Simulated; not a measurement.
**Frequency calculation of SiH₂OF₂**

SiH₂OF₂, SMILES O[SiH](F)F, computed with CCSD/cc-pVDZ, RHF.

The geometry was optimised with CCSD/cc-pVDZ. Figures and captions count atoms from 1; the log counts them from 0 in places.

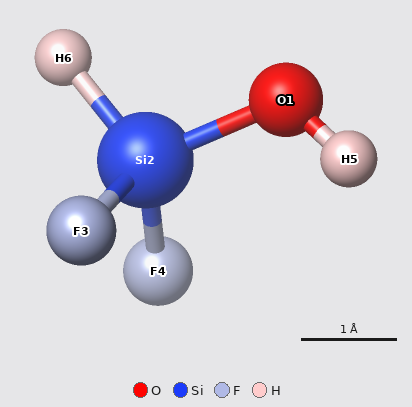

**Figure 1.** The structure as given in the input (ball-and-stick view, seen at a tilt; atoms are numbered from 1 in the order of the input).

**The input**
```yaml
crystal:
  periodic: [false, false, false]
  atoms:
    - {symbol: O, position_ang: [0.039482, 1.184781, -0.562925]}
    - {symbol: Si, position_ang: [0.130718, -0.226658, 0.294617]}
    - {symbol: F, position_ang: [0.751013, -1.432301, -0.617512]}
    - {symbol: F, position_ang: [-1.354642, -0.747579, 0.733554]}
    - {symbol: H, position_ang: [-0.486696, 1.162012, -1.371636]}
    - {symbol: H, position_ang: [0.962225, -0.004156, 1.477801]}
basis:
  gaussian: {orbitals: cc-pVDZ}
correlation: {method: ccsd}
accuracy: high
scf: {omitted_lower_state_checks: [cluster_reference]}
phonons: {temperatures: {t_min: 298.15, t_max: 298.15, t_step: 1}}
```

Machine: 1 thread of Arm Neoverse V1, 24 GiB of memory available, shared host.

Launched with:
```bash
dft run molecule.yaml --threads 1 --pin off --max-ram 3480MiB --events-out events.jsonl --progress --plain --runs-dir runs
```

**What the program printed**
```
Functional definition: HF
  name "HF"
  exchange = exact_x
  correlation = 0
these checks for a lower state are left out or cut short: cluster_reference
1569 factors; integrals over basis functions are off by at most 2.0e-9 eV
mean field evaluation 1: about -15344.1816 eV, gradient 4.2e1 eV
mean field evaluation 2: about -15344.3097 eV, gradient 4.3e1 eV
mean field evaluation 4: about -15347.5410 eV, gradient 2.0e0 eV
mean field evaluation 8: about -15347.5759 eV, gradient 1.6e-1 eV
mean field evaluation 16: about -15347.5760 eV, gradient 2.6e-8 eV
mean field -15347.57597161 eV, -564.0130139961 hartree, gradient 2.6e-8 eV, S^2 0.000000; 0 other end points of the search recorded, 0 dependent functions left out
8 core orbitals not correlated: weight in the atoms' cores, before any rotation towards them, 1.000 or more for the frozen orbitals, at most 0.000 for the correlated occupied ones
reference -15347.57597161 eV, -564.0130139961 hartree; 13, 13 occupied and 49, 49 virtual orbitals, 1569 factors
second order -17.92350820 eV of doubles, -0.00000000 eV of singles
cycle   1  -17.86242910 eV  change    6.1e-2 eV  update   9.3e-2
cycle   2  -18.23141525 eV  change   -3.7e-1 eV  update   2.5e-2
cycle   3  -18.33443947 eV  change   -1.0e-1 eV  update   1.3e-2
cycle   4  -18.32643843 eV  change    8.0e-3 eV  update   2.4e-3
cycle   5  -18.32455106 eV  change    1.9e-3 eV  update   9.8e-4
cycle   6  -18.32506171 eV  change   -5.1e-4 eV  update   2.7e-4
cycle   7  -18.32495189 eV  change    1.1e-4 eV  update   7.8e-5
cycle   8  -18.32489028 eV  change    6.2e-5 eV  update   2.1e-5
cycle   9  -18.32489022 eV  change    6.6e-8 eV  update   6.9e-6
cycle  10  -18.32489324 eV  change   -3.0e-6 eV  update   2.1e-6
cycle  11  -18.32489265 eV  change    5.8e-7 eV  update   7.3e-7
cycle  12  -18.32489360 eV  change   -9.5e-7 eV  update   2.3e-7
cycle  13  -18.32489374 eV  change   -1.4e-7 eV  update   7.9e-8
cycle  14  -18.32489379 eV  change   -4.7e-8 eV  update   3.8e-8
cycle  15  -18.32489381 eV  change   -1.6e-8 eV  update   2.2e-8
cycle  16  -18.32489372 eV  change    8.8e-8 eV  update   9.8e-8
cycle  17  -18.32489370 eV  change    1.6e-8 eV  update   2.3e-8
cycle  18  -18.32489370 eV  change    5.8e-9 eV  update   6.3e-9
cycle  19  -18.32489370 eV  change   -1.5e-9 eV  update   2.0e-9
the calculation of the forces begins
these checks for a lower state are left out or cut short: starts, cluster_reference, orbital_swaps, neighbouring_geometries, increment
1569 factors; integrals over basis functions are off by at most 2.0e-9 eV
mean field -15347.57433045 eV, -564.0129536844 hartree, gradient 4.8e-8 eV, S^2 0.000000; 0 other end points of the search recorded, 0 dependent functions left out
[... from here on the field's lines of each further geometry are left out, up to the last ...]
8 core orbitals not correlated: weight in the atoms' cores, before any rotation towards them, 1.000 or more for the frozen orbitals, at most 0.000 for the correlated occupied ones
reference -15347.57564465 eV, -564.0130019804 hartree; 13, 13 occupied and 49, 49 virtual orbitals, 1569 factors
second order -17.92372630 eV of doubles, -0.00000000 eV of singles
cycle   1  -17.86261159 eV  change    6.1e-2 eV  update   9.3e-2
cycle   2  -18.23166721 eV  change   -3.7e-1 eV  update   2.5e-2
cycle   3  -18.33472100 eV  change   -1.0e-1 eV  update   1.3e-2
cycle   4  -18.32671959 eV  change    8.0e-3 eV  update   2.4e-3
cycle   5  -18.32483255 eV  change    1.9e-3 eV  update   9.8e-4
cycle   6  -18.32534347 eV  change   -5.1e-4 eV  update   2.7e-4
cycle   7  -18.32523339 eV  change    1.1e-4 eV  update   7.8e-5
cycle   8  -18.32517178 eV  change    6.2e-5 eV  update   2.1e-5
cycle   9  -18.32517172 eV  change    6.5e-8 eV  update   6.9e-6
cycle  10  -18.32517461 eV  change   -2.9e-6 eV  update   2.1e-6
cycle  11  -18.32517399 eV  change    6.2e-7 eV  update   7.2e-7
cycle  12  -18.32517489 eV  change   -9.0e-7 eV  update   2.3e-7
cycle  13  -18.32517513 eV  change   -2.4e-7 eV  update   7.8e-8
cycle  14  -18.32517519 eV  change   -6.4e-8 eV  update   3.7e-8
cycle  15  -18.32517520 eV  change   -1.1e-8 eV  update   2.2e-8
cycle  16  -18.32517554 eV  change   -3.4e-7 eV  update   1.2e-7
cycle  17  -18.32517552 eV  change    1.8e-8 eV  update   3.0e-8
cycle  18  -18.32517552 eV  change  -9.5e-10 eV  update   8.0e-9
cycle  19  -18.32517552 eV  change    2.3e-9 eV  update   2.8e-9
the calculation of the forces begins
these checks for a lower state are left out or cut short: starts, cluster_reference, orbital_swaps, neighbouring_geometries, increment
1569 factors; integrals over basis functions are off by at most 2.0e-9 eV
mean field evaluation 480: about -15347.5762 eV, gradient 2.3e-4 eV
mean field -15347.57620500 eV, -564.0130225730 hartree, gradient 4.8e-8 eV, S^2 0.000000; 0 other end points of the search recorded, 0 dependent functions left out
8 core orbitals not correlated: weight in the atoms' cores, before any rotation towards them, 1.000 or more for the frozen orbitals, at most 0.000 for the correlated occupied ones
reference -15347.57620500 eV, -564.0130225730 hartree; 13, 13 occupied and 49, 49 virtual orbitals, 1569 factors
second order -17.92329320 eV of doubles, -0.00000000 eV of singles
cycle   1  -17.86224989 eV  change    6.1e-2 eV  update   9.3e-2
cycle   2  -18.23116683 eV  change   -3.7e-1 eV  update   2.5e-2
cycle   3  -18.33416169 eV  change   -1.0e-1 eV  update   1.3e-2
cycle   4  -18.32616064 eV  change    8.0e-3 eV  update   2.4e-3
cycle   5  -18.32427324 eV  change    1.9e-3 eV  update   9.8e-4
cycle   6  -18.32478401 eV  change   -5.1e-4 eV  update   2.7e-4
cycle   7  -18.32467402 eV  change    1.1e-4 eV  update   7.8e-5
cycle   8  -18.32461257 eV  change    6.1e-5 eV  update   2.1e-5
cycle   9  -18.32461226 eV  change    3.1e-7 eV  update   6.9e-6
cycle  10  -18.32461533 eV  change   -3.1e-6 eV  update   2.1e-6
cycle  11  -18.32461448 eV  change    8.5e-7 eV  update   7.2e-7
cycle  12  -18.32461542 eV  change   -9.4e-7 eV  update   2.3e-7
cycle  13  -18.32461570 eV  change   -2.8e-7 eV  update   8.0e-8
cycle  14  -18.32461574 eV  change   -4.1e-8 eV  update   3.8e-8
cycle  15  -18.32461579 eV  change   -4.9e-8 eV  update   2.3e-8
cycle  16  -18.32461610 eV  change   -3.1e-7 eV  update   1.1e-7
cycle  17  -18.32461610 eV  change  -4.9e-10 eV  update   2.7e-8
cycle  18  -18.32461610 eV  change    5.8e-9 eV  update   7.1e-9
cycle  19  -18.32461610 eV  change   7.9e-10 eV  update   2.1e-9
the calculation of the forces begins
Total energy: -15365.90086531 eV, -564.6864414185 hartree
Atom 0 at     0.039482     1.184781    -0.562925 Å, force    -0.000347     0.000376    -0.000737 eV/Å
Atom 1 at     0.130718    -0.226658     0.294617 Å, force     0.000508    -0.000383     0.000994 eV/Å
Atom 2 at     0.751013    -1.432301    -0.617512 Å, force    -0.000348    -0.000386    -0.000309 eV/Å
Atom 3 at    -1.354642    -0.747579     0.733554 Å, force    -0.000330    -0.000385    -0.000360 eV/Å
Atom 4 at    -0.486696     1.162012    -1.371636 Å, force     0.000438     0.000150     0.000636 eV/Å
Atom 5 at     0.962225    -0.004156     1.477801 Å, force     0.000078     0.000627    -0.000224 eV/Å
Dipole moment:    -0.005979     0.215441    -0.118570 e Å
Vibrations: 196.57 301.38 340.04 383.62 788.86 831.13 836.86 917.96 959.51 987.79 2393.97 3909.27 cm⁻¹, zero-point energy 0.796410 eV
Checks for a lower state left out: cluster_reference
```

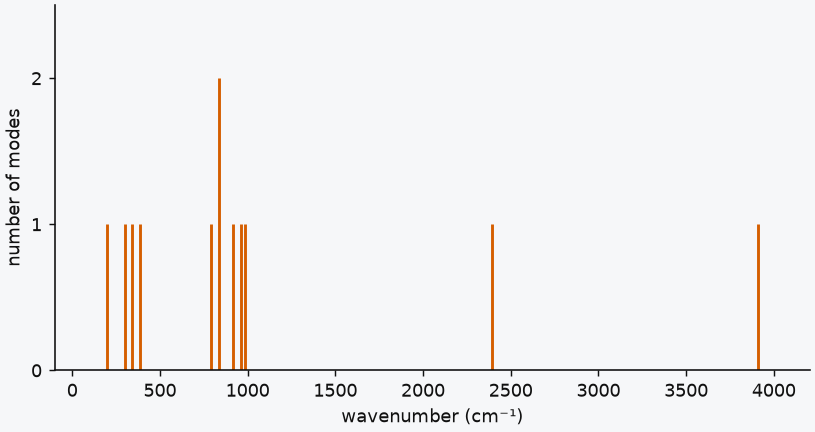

**Figure 2.** Harmonic vibrational wavenumbers from the force constants; neighbouring modes closer than 17 cm⁻¹ are counted in one stick. 12 modes from 197 to 3909 cm⁻¹, none imaginary.

**Summary**

```tsv
quantity	value
outcome	converged
total energy	−564.686441 hartree
SCF energy	−564.013014 hartree
MP2 energy	−564.671691 hartree
CCSD energy	−564.686441 hartree
correlation energy	−0.673427 hartree
basis functions	70
largest force	0.001 eV/Å
T1 diagnostic	0.012
SCF solution under orbital rotations	stable
zero-point energy	0.029268 hartree
wavenumbers, lowest and highest	197 and 3909 cm⁻¹
wall time	14 min
peak memory	0.39 GiB
```
